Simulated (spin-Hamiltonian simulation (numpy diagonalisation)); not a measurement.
# Muonium with an anisotropic coupling

Computed from the exact levels of a muon and an electron spin that couple to one another. The muon's hyperfine coupling is 884 MHz along its axis and 554 MHz across it; the field makes 35.3° with the axis. In the right-hand plot larger points have a larger amplitude, and those under 0.02 are left out.

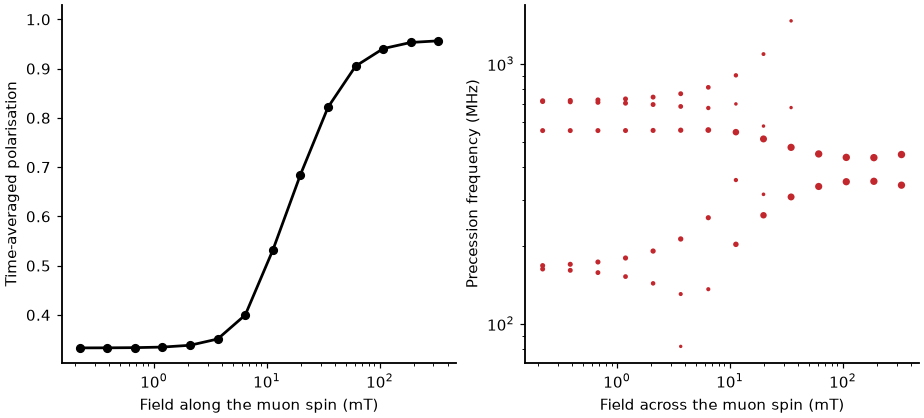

At the lowest field the muon keeps 33 % of its polarisation on average; at 332 mT along its spin it keeps 96 %. At 332 mT across the spin two frequencies remain, 341.56 and 448.09 MHz. Their sum, 789.7 MHz, is close to the coupling for this field direction, √(A∥² cos²θ + A⊥² sin²θ) = 789.3 MHz.
